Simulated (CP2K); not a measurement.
# AlSnSiH7 (SMILES [SiH3][AlH][SnH3]): AM1

What is the vertical singlet–triplet gap of AlSnSiH7 at AM1? 

The calculation is run with CP2K 2026.2.

6 further runs of the same task are left out: 1 that didn't finish, 5 set aside as unsound or not needed. Runs told in other sessions of the task aren't counted.

### 1 The molecule

AlSnSiH7: 10 atoms, total charge 0, spin state singlet. SMILES: `[SiH3][AlH][SnH3]`. Geometry: relaxed at PBE0-D4/def2-TZVP.

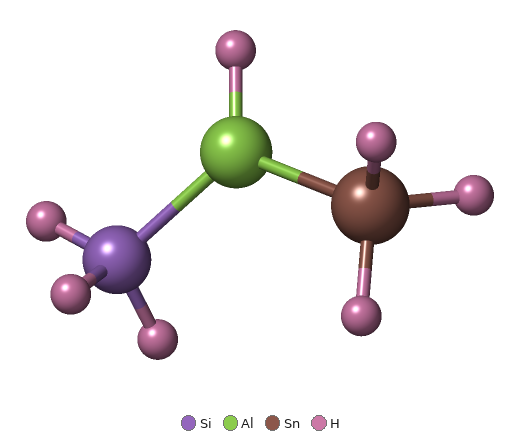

Viewed from a chosen angle; silicon purple, aluminium green, tin brown, hydrogen pink.

### 2 A single-point energy at AM1

molecule.xyz

```xyz
10

Si    -1.727600     1.016900    -0.987400
Al     0.630900     0.366100    -0.771800
Sn     1.403800    -1.143700     1.279600
H     -2.584500    -0.202700    -1.056000
H     -2.025800     1.852500    -2.183800
H     -2.154500     1.780100     0.221500
H      1.723200     0.824500    -1.833100
H      2.608000    -0.374300     2.224600
H      0.128400    -1.541500     2.349800
H      2.081400    -2.629000     0.759800
```

run.inp

```
&global
  project_name run
  run_type ENERGY
  print_level MEDIUM
&end

&force_eval
  method Quickstep
  &dft
    charge 0
    multiplicity 1
    ! Quickstep
    &qs
      method AM1
      eps_default 1.0E-10
      &se
        &coulomb
          cutoff [angstrom] 50
          rc_range [angstrom] 0
        &end
        &exchange
          cutoff [angstrom] 50
          rc_range [angstrom] 0
        &end
      &end
    &end
    ! isolated system
    &poisson
      periodic NONE
      poisson_solver ANALYTIC
    &end
    ! SCF settings
    &scf
      scf_guess ATOMIC
      eps_scf 1.0E-07
      max_scf 150
      added_mos 8
      &diagonalization
        algorithm STANDARD
      &end
      &mixing
        method DIRECT_P_MIXING
        alpha 0.4
      &end
    &end
    &print
      &moments
        periodic F
        reference COM
        max_moment 1
      &end
      &mo ON
        energies T
        occupation_numbers T
        ndigits 6
        &each
          qs_scf 0
        &end
        add_last NUMERIC
      &end
      &hirshfeld OFF
      &end
    &end
  &end
  ! structure
  &subsys
    &cell
      abc [angstrom] 13.2 12.5 12.5
      periodic NONE
    &end
    &topology
      coord_file_name molecule.xyz
      coord_file_format XYZ
      &center_coordinates
      &end
    &end
  &end
&end
```

Run with:

```console
$ OMP_NUM_THREADS=1 cp2k.psmp -i run.inp -o run.out
```

The log of the run:

```text
CP2K| version string:                                       CP2K version 2026.2
[...]
 GLOBAL| Method name                                                        CP2K
[...]
 GLOBAL| Run type                                                         ENERGY
[...]
                             - Atoms:                                         10
[...]
                             - Spherical basis functions:                     19
[...]
 Number of electrons:                                                         18
[...]
     1 P_Mix/Diag. 0.40E+00    0.0     0.75243944        -8.1915549044 -8.19E+00
[...]
    22 DIIS/Diag.  0.46E-07    0.0     0.00000006       -11.4023276068 -3.20E-14
  *** SCF run converged in    22 steps ***
  Core-core repulsion energy [eV]:                            600.08662892335690
  Core Hamiltonian energy [eV]:                              -414.11455643907323
  Two-electron integral energy [eV]:                         -992.49037170069687
  Electronic energy [eV]:                                    -910.35974228942155
  Total energy [eV]:                                         -310.27311336606476
  Atomic reference energy [eV]:                               312.97992999752455
  Heat of formation [kcal/mol]:                                62.42067934753661
[...]
 SE_DIPOLE| Moment [Debye]          0.03755769      -0.14693297       0.21017628
 SE_DIPOLE| Derivative [a.u.]       0.00000000       0.00000000       0.00000000
 ENERGY| Total FORCE_EVAL ( QS ) energy [hartree]            -11.402327606771374
[...]
```

Wall time 0.24 s (1 thread of Arm Neoverse V2, shared host).

### 3 The triplet at the same level

molecule.xyz is that of step 2.

qs.inp

```
&GLOBAL
  PROJECT qs
  RUN_TYPE ENERGY
  PRINT_LEVEL MEDIUM
&END GLOBAL
&FORCE_EVAL
  METHOD Quickstep
  &DFT
    MULTIPLICITY 3
    SPIN_POLARIZED T
    ! Quickstep
    &QS
      METHOD AM1
      EPS_DEFAULT 1.0E-10
      &SE
        &COULOMB
          CUTOFF [angstrom] 50
          RC_RANGE [angstrom] 0
        &END COULOMB
        &EXCHANGE
          CUTOFF [angstrom] 50
          RC_RANGE [angstrom] 0
        &END EXCHANGE
      &END SE
    &END QS
    ! isolated system
    &POISSON
      PERIODIC NONE
      POISSON_SOLVER ANALYTIC
    &END POISSON
    ! SCF settings
    &SCF
      SCF_GUESS ATOMIC
      EPS_SCF 1.0E-07
      MAX_SCF 150
      ADDED_MOS 8
      &DIAGONALIZATION
        ALGORITHM STANDARD
      &END DIAGONALIZATION
      &MIXING
        METHOD DIRECT_P_MIXING
        ALPHA 0.4
      &END MIXING
    &END SCF
    ! extra output
    &PRINT
      &MOMENTS
        PERIODIC F
        REFERENCE COM
        MAX_MOMENT 1
      &END MOMENTS
      &MO ON
        ENERGIES T
        OCCUPATION_NUMBERS T
        NDIGITS 6
        &EACH
          QS_SCF 0
        &END EACH
        ADD_LAST NUMERIC
      &END MO
      &HIRSHFELD OFF
      &END HIRSHFELD
    &END PRINT
  &END DFT
  ! atoms, cell and kinds
  &SUBSYS
    ! vacuum box
    &CELL
      ABC 13.2 12.5 12.5
      PERIODIC NONE
    &END CELL
    &TOPOLOGY
      COORD_FILE_NAME molecule.xyz
      COORD_FILE_FORMAT XYZ
      &CENTER_COORDINATES
      &END CENTER_COORDINATES
    &END TOPOLOGY
  &END SUBSYS
&END FORCE_EVAL
```

Run with:

```console
$ OMP_NUM_THREADS=1 cp2k.psmp -i qs.inp -o qs.out
```

The log of the run:

```text
CP2K| version string:                                       CP2K version 2026.2
[...]
 GLOBAL| Method name                                                        CP2K
[...]
 GLOBAL| Run type                                                         ENERGY
[...]
                             - Atoms:                                         10
[...]
                             - Spherical basis functions:                     19
[...]
 Number of electrons:                                                         10
[...]
     1 P_Mix/Diag. 0.40E+00    0.0     0.46456543        -8.1915549044 -8.19E+00
[...]
    34 DIIS/Diag.  0.80E-07    0.0     0.00000008       -11.3290564767 -1.62E-13
  *** SCF run converged in    34 steps ***
  Core-core repulsion energy [eV]:                            600.08662892335690
  Core Hamiltonian energy [eV]:                              -412.43272289277877
  Two-electron integral energy [eV]:                         -991.86642109960269
  Electronic energy [eV]:                                    -908.36593344258006
  Total energy [eV]:                                         -308.27930451922322
  Atomic reference energy [eV]:                               312.97992999752455
  Heat of formation [kcal/mol]:                               108.39900727064384
[...]
 SE_DIPOLE| Moment [Debye]          0.32847253      -1.06784719       1.52227783
 SE_DIPOLE| Derivative [a.u.]       0.00000000       0.00000000       0.00000000
 ENERGY| Total FORCE_EVAL ( QS ) energy [hartree]            -11.329056476668185
[...]
```

Wall time 0.28 s (1 thread of Arm Neoverse V2, shared host).

### 4 Outcome

Level: AM1.

```
                                        quantity           value
                           singlet: total energy    -11.40233 Eh
                          singlet: dipole moment          0.26 D
                            singlet: HOMO energy        -9.50 eV
                            singlet: LUMO energy        -1.98 eV
                          singlet: HOMO–LUMO gap         7.52 eV
                      singlet: heat of formation   62.4 kcal/mol
                           triplet: total energy    -11.32906 Eh
                          triplet: dipole moment          1.89 D
     triplet: HOMO energy (highest over α and β)        -7.78 eV
      triplet: LUMO energy (lowest over α and β)        -3.38 eV
                      triplet: heat of formation  108.4 kcal/mol
vertical energy of the triplet above the singlet        1.994 eV
```

At this shape the triplet lies 1.99 eV (46 kcal/mol) above the singlet.
